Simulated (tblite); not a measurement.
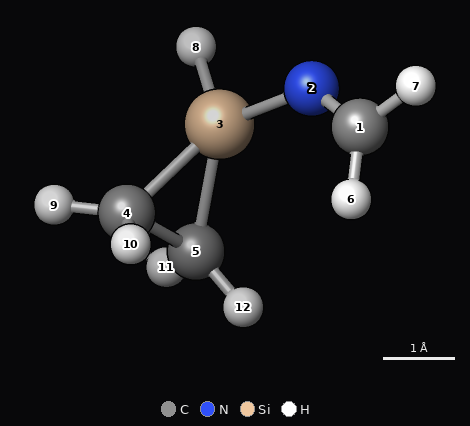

Figure 1. The structure (ball-and-stick view, seen at a tilt; atoms are numbered from 1 in the order of the input).

## Property calculation of C3H7NSi

- system: C3H7NSi, SMILES C=N[SiH]1CC1
- method: GFN2-xTB, R-SCC (tblite 0.8.0)

The geometry comes from this level: GFN2-xTB.

### Input (calc.py)
```python
import json
import numpy as np
from tblite.interface import Calculator
from tblite.interface import symbols_to_numbers

symbols = list(map(str, np.loadtxt("molecule.xyz", skiprows=2, usecols=0, dtype=str, ndmin=1)))
numbers = np.array(symbols_to_numbers(symbols))
positions = np.loadtxt("molecule.xyz", skiprows=2, usecols=(1, 2, 3), ndmin=2) / 0.52917721

calc = Calculator("GFN2-xTB", numbers, positions, charge=0, uhf=0)
calc.add("bond-orders")
calc.add("molecular-multipoles")
res = calc.singlepoint()

thr = 0.3
print(f"E(total): {res.get('energy') * 2625.4996:.8f} kJ/mol")
eps = np.atleast_2d(res.get("orbital-energies")) * 27.211386
occ = np.atleast_2d(res.get("orbital-occupations"))
filled = occ.sum(axis=0) if eps.shape[0] == 1 else occ[0]
homo = np.nonzero(filled > 0.5)[0].max()
print(f"HOMO {eps[0, homo]:.4f} eV")
if homo + 1 < eps.shape[1]:
    print(f"LUMO {eps[0, homo + 1]:.4f} eV, gap {eps[0, homo + 1] - eps[0, homo]:.4f} eV")
mu = res.get("dipole") * 2.541746
print(f"|mu|: {np.linalg.norm(mu):.4f} D, components " + " ".join(f"{c:.4f}" for c in mu))
q = res.get("charges")
print("atom     charge    atomic energy/Eh")
for i, (s, e) in enumerate(zip(symbols, res.get("energies"))):
    print(f"{s:<2}{i + 1:<3} {q[i]:9.4f} {e:14.6f}")
bo = res.get("bond-orders")
bo = bo[..., 0] if bo.ndim == 3 else bo
print("Wiberg-Mayer bond orders above {}:".format(thr))
for i in range(len(symbols)):
    for k in range(i):
        if bo[i, k] > thr:
            print(f"  {symbols[k]}{k + 1}-{symbols[i]}{i + 1}  {bo[i, k]:.3f}")
print("traceless quadrupole (xx xy yy xz yz zz, e bohr^2):", np.round(res.get("quadrupole"), 4))
out = {k: np.asarray(res.get(k)).tolist() for k in ("energy", "gradient", "charges", "dipole", "orbital-energies", "orbital-occupations", "bond-orders", "energies", "quadrupole")}
out.update(symbols=symbols, positions=(positions * 0.529177210903).tolist())
json.dump(out, open("results.json", "w"))
```

### File molecule.xyz
```
12

C     -1.350600     1.069330     1.631420
N     -1.349030    -0.087470     1.145550
Si    -0.413680    -0.889620    -0.036440
C      1.408660    -0.506010    -0.370690
C      0.463480    -0.025220    -1.473260
H     -0.672370     1.877430     1.347200
H     -2.079890     1.310500     2.400310
H     -0.936200    -2.230040    -0.178940
H      2.085410    -1.303370    -0.641710
H      1.910660     0.265270     0.197740
H      0.555270    -0.527030    -2.425830
H      0.378280     1.046230    -1.595360
```

Run as:
```bash
python calc.py
```

### What the program printed
```
------------------------------------------------------------
  cycle        total energy    energy error   density error
------------------------------------------------------------
      1     -14.29013560698  -1.4510241E+01   2.2915921E-01
      2     -14.44729043754  -1.5715483E-01   1.2119897E-01
      3     -14.54176731083  -9.4476873E-02   7.3611780E-02
      4     -14.55746403589  -1.5696725E-02   2.6801394E-02
      5     -14.55771593209  -2.5189621E-04   7.4426071E-03
      6     -14.55769207349   2.3858604E-05   5.5953594E-03
      7     -14.55773021378  -3.8140293E-05   3.5318084E-03
      8     -14.55778942184  -5.9208056E-05   9.7575860E-04
      9     -14.55778898439   4.3744488E-07   5.9021324E-04
     10     -14.55779008338  -1.0989883E-06   1.4990157E-04
     11     -14.55779010815  -2.4773467E-08   8.1313651E-05
     12     -14.55779013174  -2.3588720E-08   2.6460156E-05
     13     -14.55779013381  -2.0681572E-09   1.7441097E-05
------------------------------------------------------------

 total:                                   0.005 sec
E(total): -38221.47217320 kJ/mol
HOMO -9.3192 eV
LUMO -7.3860 eV, gap 1.9332 eV
|mu|: 0.9375 D, components 0.3851 0.8547 -0.0119
atom     charge    atomic energy/Eh
C 1      0.0488      -2.136738
N 2     -0.2760      -2.930412
Si3      0.4442      -1.706949
C 4     -0.1437      -2.141045
C 5     -0.1441      -2.141174
H 6      0.0211      -0.495025
H 7      0.0475      -0.486022
H 8     -0.0684      -0.500328
H 9      0.0170      -0.505494
H 10     0.0182      -0.504623
H 11     0.0172      -0.505368
H 12     0.0182      -0.504613
Wiberg-Mayer bond orders above 0.3:
  C1-N2  1.932
  N2-Si3  1.112
  Si3-C4  0.845
  Si3-C5  0.846
  C4-C5  1.013
  C1-H6  0.958
  C1-H7  0.960
  Si3-H8  0.855
  C4-H9  0.989
  C4-H10  0.986
  C5-H11  0.988
  C5-H12  0.986
traceless quadrupole (xx xy yy xz yz zz, e bohr^2): [-2.4295 -3.2678  2.538   0.7432  6.4212 -0.1085]
```

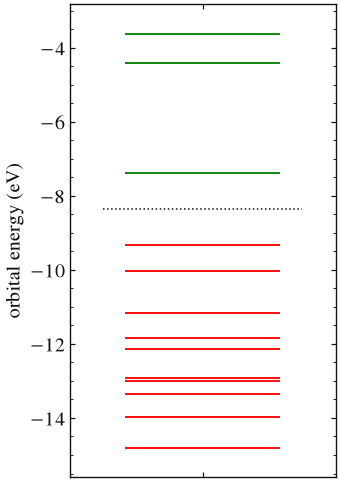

Figure 2. Orbital energies near the frontier; the dotted line parts filled from empty levels, and levels within 0.02 eV of each other stand side by side. Highest filled −9.32 eV, lowest empty −7.39 eV, 1.93 eV apart.

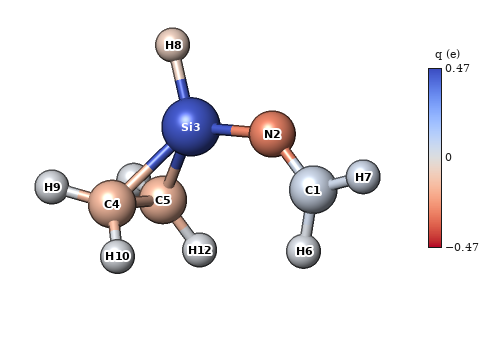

Figure 3. Mulliken charges, as the colour of each atom (ball-and-stick view, seen at a tilt; atoms are numbered from 1 in the order of the input). By element: C −0.14 to +0.05, N −0.28, Si +0.44 and H −0.07 to +0.05 e.

### Key numbers

- outcome: converged
- total energy: −14.557790 hartree
- basis functions: 32
- largest force: 0.013 eV/Å
- HOMO: −9.32 eV
- LUMO: −7.39 eV
- dipole moment: 0.94 D
- hardware: 1 thread of Arm Neoverse V1, 24 GiB of memory available, shared host
- peak memory: 0.042 GiB

The tblite run behind this (12 atoms in its input) took 0.18 s of wall time on one thread of Arm Neoverse V1. The machine was shared with other jobs, which can slow a run.
